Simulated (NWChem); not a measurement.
# Single-point calculation of C2F3N (charge +1) (part 1 of 2)

The run: single-point calculation of C2F3N, charge +1, multiplicity 2. Method and program: SVWN5/cc-pVDZ, UKS (NWChem 7.3.0).

The run did not end well. The geometry is that of the parent species in another charge or spin state. The geometry comes from this level: PBE0-D4/def2-TZVP.

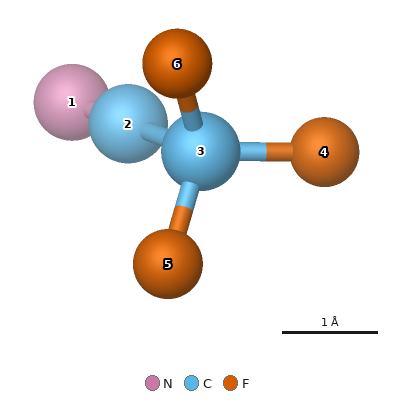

Fig. 1: The structure as given in the input (ball-and-stick view, seen at a tilt; atoms are numbered from 1 in the order of the input). Bond lengths as drawn: C–C 1.48 Å, C–F 1.33 Å and C–N 1.15 Å.

## The input
```
START mymol
TITLE "C2F3N"
memory total 2200 mb
charge 1

GEOMETRY units angstrom noautosym nocenter noautoz
N        1.022100      -1.705100       0.893500
C        0.486200      -0.810600       0.417800
C       -0.206400       0.345600      -0.197200
F       -1.316000      -0.055800      -0.802300
F        0.581500       0.927000      -1.091500
F       -0.525200       1.234800       0.733600
END

BASIS spherical bse
* library cc-pVDZ
END

DFT
xc slater vwn_5
mult 2
grid xfine
convergence energy 1e-08
iterations 100
mulliken
noprint "final vectors analysis"
END

TASK dft energy
```

Run as:
```bash
nwchem mymol.nw > mymol.out
```

## The program's output
```
Northwest Computational Chemistry Package (NWChem) 7.3.0
             --------------------------------------------------------

           Job information
           ---------------

    nwchem branch   = 7.3.0
    use scalapack   = T
    input           = mymol.nw
    prefix          = mymol.
    data base       = ./mymol.db
    status          = startup
    nproc           =        1

           Memory information
           ------------------

    heap     =     72089596 doubles =      550.0 Mbytes
    stack    =     72089601 doubles =      550.0 Mbytes
    global   =    144179200 doubles =     1100.0 Mbytes (distinct from heap & stack)
    total    =    288358397 doubles =     2200.0 Mbytes
    verify   = yes
    hardfail = no

           Directory information
           ---------------------

  0 permanent = .
  0 scratch   = .

                                NWChem Input Module
                                -------------------

                                       C2F3N
                                       -----

 Scaling coordinates for geometry "geometry" by  1.889725989
 (inverse scale =  0.529177249)

                             Geometry "geometry" -> ""
                             -------------------------

 Output coordinates in angstroms (scale by  1.889725989 to convert to a.u.)

  No.       Tag          Charge          X              Y              Z
 ---- ---------------- ---------- -------------- -------------- --------------
    1 N                    7.0000     1.02210000    -1.70510000     0.89350000
    2 C                    6.0000     0.48620000    -0.81060000     0.41780000
    3 C                    6.0000    -0.20640000     0.34560000    -0.19720000
    4 F                    9.0000    -1.31600000    -0.05580000    -0.80230000
    5 F                    9.0000     0.58150000     0.92700000    -1.09150000
    6 F                    9.0000    -0.52520000     1.23480000     0.73360000

      Atomic Mass
      -----------

      N                 14.003070
      C                 12.000000
      F                 18.998400

 Effective nuclear repulsion energy (a.u.)     232.2706656512

            Nuclear Dipole moment (a.u.)
            ----------------------------
        X                 Y               Z
 ---------------- ---------------- ----------------
    -4.7314959302     7.9903283975    -5.4116083135

            XYZ format geometry
            -------------------
     6
 geometry
 N                     1.02210000    -1.70510000     0.89350000
 C                     0.48620000    -0.81060000     0.41780000
 C                    -0.20640000     0.34560000    -0.19720000
 F                    -1.31600000    -0.05580000    -0.80230000
 F                     0.58150000     0.92700000    -1.09150000
 F                    -0.52520000     1.23480000     0.73360000

 ==============================================================================
                                internuclear distances
 ------------------------------------------------------------------------------
       center one      |      center two      | atomic units |  angstroms
 ------------------------------------------------------------------------------
    2 C                |   1 N                |     2.16587  |     1.14613
    3 C                |   2 C                |     2.79955  |     1.48146
    4 F                |   3 C                |     2.50592  |     1.32608
    5 F                |   3 C                |     2.50600  |     1.32612
    6 F                |   3 C                |     2.50608  |     1.32616
 ------------------------------------------------------------------------------
                         number of included internuclear distances:          5
 ==============================================================================

 ==============================================================================
                                 internuclear angles
 ------------------------------------------------------------------------------
        center 1       |       center 2       |       center 3       |  degrees
 ------------------------------------------------------------------------------
    1 N                |   2 C                |   3 C                |   179.99
    2 C                |   3 C                |   4 F                |   110.14
    2 C                |   3 C                |   5 F                |   110.14
    2 C                |   3 C                |   6 F                |   110.14
    4 F                |   3 C                |   5 F                |   108.79
    4 F                |   3 C                |   6 F                |   108.79
    5 F                |   3 C                |   6 F                |   108.80
 ------------------------------------------------------------------------------
                            number of included internuclear angles:          7
 ==============================================================================

 Summary of "ao basis" -> "" (spherical)
 ------------------------------------------------------------------------------
       Tag                 Description            Shells   Functions and Types
 ---------------- ------------------------------  ------  ---------------------
 *                          cc-pVDZ                   on all atoms

                                 NWChem DFT Module
                                 -----------------

                                       C2F3N

                      Basis "ao basis" -> "ao basis" (spherical)
                      -----
  [basis functions not shown]

 Summary of "ao basis" -> "ao basis" (spherical)
 ------------------------------------------------------------------------------
       Tag                 Description            Shells   Functions and Types
 ---------------- ------------------------------  ------  ---------------------
 N                          cc-pVDZ                  6       14   3s2p1d
 C                          cc-pVDZ                  6       14   3s2p1d
 F                          cc-pVDZ                  6       14   3s2p1d

 Summary of "ao basis" -> "ao basis" (spherical)
 ------------------------------------------------------------------------------
       Tag                 Description            Shells   Functions and Types
 ---------------- ------------------------------  ------  ---------------------
 N                          cc-pVDZ                  6       14   3s2p1d
 C                          cc-pVDZ                  6       14   3s2p1d
 F                          cc-pVDZ                  6       14   3s2p1d

  Caching 1-el integrals
  itol2e modified to match energy
  convergence criterion.
  tol_rho modified to match energy
  convergence criterion.

            General Information
            -------------------
          SCF calculation type: DFT
          Wavefunction type:  spin polarized.
          No. of atoms     :     6
          No. of electrons :    45
           Alpha electrons :    23
            Beta electrons :    22
          Charge           :     1
          Spin multiplicity:     2
          Use of symmetry is: off; symmetry adaption is: off
          Maximum number of iterations: 100
          AO basis - number of functions:    84
                     number of shells:    36
          Convergence on energy requested:  1.00D-08
          Convergence on density requested:  1.00D-05
          Convergence on gradient requested:  5.00D-04

              XC Information
              --------------
                        Slater Exchange Functional  1.000 local
                      VWN V Correlation Functional  1.000 local

             Grid Information
             ----------------
          Grid used for XC integration:  xfine
          Radial quadrature: Mura-Knowles
          Angular quadrature: Lebedev.
          Tag              B.-S. Rad. Rad. Pts. Rad. Cut. Ang. Pts.
          ---              ---------- --------- --------- ---------
          N                   0.65      100           8.0      1454
          C                   0.70      100           8.0      1454
          F                   0.50      100           9.0      1454
          Grid pruning is: on
          Number of quadrature shells:   600
          Spatial weights used:  Erf1

          Convergence Information
          -----------------------
          Convergence aids based upon iterative change in
          total energy or number of iterations.
          Levelshifting, if invoked, occurs when the
          HOMO/LUMO gap drops below (HL_TOL):  1.00D-02
          DIIS, if invoked, will attempt to extrapolate
          using up to (NFOCK): 10 stored Fock matrices.

                    Damping( 0%)  Levelshifting(0.5)       DIIS
                  --------------- ------------------- ---------------
          dE  on:    start            ASAP                start
          dE off:    2 iters        100 iters           100 iters

      Screening Tolerance Information
      -------------------------------
          Density screening/tol_rho:  1.00D-11
          AO Gaussian exp screening on grid/accAOfunc:  18
          CD Gaussian exp screening on grid/accCDfunc:  20
          XC Gaussian exp screening on grid/accXCfunc:  20
          Schwarz screening/accCoul:  1.00D-09

      Superposition of Atomic Density Guess
      -------------------------------------

 Sum of atomic energies:        -427.78391392

 Renormalizing density from      46.00 to     45

      Non-variational initial energy
      ------------------------------

 Total energy =    -423.709839
 1-e energy   =   -1031.817873
 2-e energy   =     375.837368
 HOMO         =      -0.731033
 LUMO         =      -0.263110

   Time after variat. SCF:      0.5

     ---------------------------------------------
      Total Density - Mulliken Population Analysis
     ---------------------------------------------

    Atom       Charge   Shell Charges
 -----------   ------   -------------------------------------------------------
    1 N    7     6.83   2.00  0.91  0.86  2.00  1.02  0.04
    2 C    6     5.40   2.00  0.79  0.43  1.57  0.53  0.06
    3 C    6     4.65   2.00  0.67  0.13  1.31  0.26  0.28
    4 F    9     9.38   2.00  0.95  0.96  3.60  1.86  0.00
    5 F    9     9.37   2.00  0.95  0.96  3.59  1.86  0.00
    6 F    9     9.37   2.00  0.95  0.96  3.60  1.86  0.00

     --------------------------------------------
      Spin Density - Mulliken Population Analysis
     --------------------------------------------

    Atom       Charge   Shell Charges
 -----------   ------   -------------------------------------------------------
    1 N    7     0.58   0.00  0.00  0.00  0.36  0.21  0.01
    2 C    6     0.39   0.00  0.00  0.00  0.26  0.12  0.01
    3 C    6     0.01   0.00  0.00  0.00  0.00  0.00  0.00
    4 F    9     0.00   0.00  0.00 -0.00  0.00  0.00  0.00
    5 F    9     0.01   0.00  0.00 -0.00  0.01  0.00 -0.00
    6 F    9     0.01   0.00  0.00 -0.00  0.01  0.00 -0.00
   Time prior to 1st pass:      0.5

 Grid_pts file          = ./mymol.gridpts.0
 Record size in doubles =  12289        No. of grid_pts per rec  =   3070
 Max. records in memory =    314        Max. recs in file   = *********

 Grid integrated density:      44.999997799792
 Requested integration accuracy:   0.10E-07

           Memory utilization after 1st SCF pass:
           Heap Space remaining (MW):       34.67            34672844
          Stack Space remaining (MW):       72.09            72088700

   convergence    iter        energy       DeltaE   RMS-Dens  Diis-err    time
 ---------------- ----- ----------------- --------- --------- ---------  ------
 d= 0,ls=0.0,diis     1   -426.6075901506 -6.59D+02  2.50D-02  9.82D-01     2.5
                                                     2.35D-02  9.59D-01
 Grid integrated density:      44.999997646877
 Requested integration accuracy:   0.10E-07
 d= 0,ls=0.0,diis     2   -421.0434993680  5.56D+00  2.16D-02  1.37D+01     4.4
                                                     2.06D-02  1.48D+01
 Grid integrated density:      44.999998337677
 Requested integration accuracy:   0.10E-07
 d= 0,ls=0.0,diis     3   -426.5212701326 -5.48D+00  8.39D-03  9.31D-01     6.3
                                                     1.36D-02  7.46D-01
 Grid integrated density:      44.999997592211
 Requested integration accuracy:   0.10E-07
 d= 0,ls=0.0,diis     4   -426.3718985148  1.49D-01  4.01D-03  1.21D+00     8.2
                                                     4.33D-03  1.12D+00
 Grid integrated density:      44.999997679143
 Requested integration accuracy:   0.10E-07
 d= 0,ls=0.0,diis     5   -426.8214334417 -4.50D-01  1.80D-03  2.09D-01    10.0
                                                     1.19D-02  1.71D-01
 Grid integrated density:      44.999998142388
 Requested integration accuracy:   0.10E-07
 d= 0,ls=0.5,diis     6   -426.9106456812 -8.92D-02  4.89D-04  1.03D-01    11.8
                                                     3.67D-04  8.43D-02
 Grid integrated density:      44.999998147242
 Requested integration accuracy:   0.10E-07
  Resetting Diis
 d= 0,ls=0.5,diis     7   -426.9208548745 -1.02D-02  3.92D-04  7.23D-02    13.7
                                                     2.90D-04  6.15D-02
 d= 0,ls=0.5,diis     8   -426.9295146491 -8.66D-03  2.47D-03  5.49D-02    15.6
                                                     2.87D-03  4.84D-02
 d= 0,ls=0.5,diis     9   -426.9407165956 -1.12D-02  8.09D-04  6.73D-02    17.7
                                                     1.06D-03  6.45D-02
 d= 0,ls=0.5,diis    10   -426.9553698467 -1.47D-02  4.86D-04  2.39D-02    19.7
                                                     5.36D-04  2.21D-02
 d= 0,ls=0.5,diis    11   -426.9618754275 -6.51D-03  3.91D-04  9.79D-03    21.7
                                                     3.63D-04  8.79D-03
 d= 0,ls=0.5,diis    12   -426.9649400371 -3.06D-03  3.39D-04  3.95D-03    23.6
                                                     2.49D-04  3.39D-03
 d= 0,ls=0.5,diis    13   -426.9665259660 -1.59D-03  2.19D-04  1.16D-03    25.6
                                                     1.73D-04  9.59D-04
 d= 0,ls=0.5,diis    14   -426.9671043523 -5.78D-04  1.48D-04  3.74D-04    27.6
                                                     1.25D-04  2.91D-04
 d= 0,ls=0.5,diis    15   -426.9673465375 -2.42D-04  1.18D-04  1.07D-04    29.6
                                                     9.21D-05  8.49D-05
 d= 0,ls=0.5,diis    16   -426.9674592975 -1.13D-04  6.07D-05  1.60D-05    31.6
                                                     7.66D-05  3.54D-05
 d= 0,ls=0.5,diis    17   -426.9675132173 -5.39D-05  4.37D-05  9.27D-06    33.5
                                                     6.44D-05  3.62D-05
 d= 0,ls=0.5,diis    18   -426.9675500165 -3.68D-05  1.98D-05  1.05D-05    35.4
                                                     6.51D-05  3.70D-05
```

Run time: the NWChem run behind this (6 atoms in its input) lasted 3.4 min of wall time on one thread of Intel Xeon Platinum 8488C (Sapphire Rapids). The host was shared with other jobs.
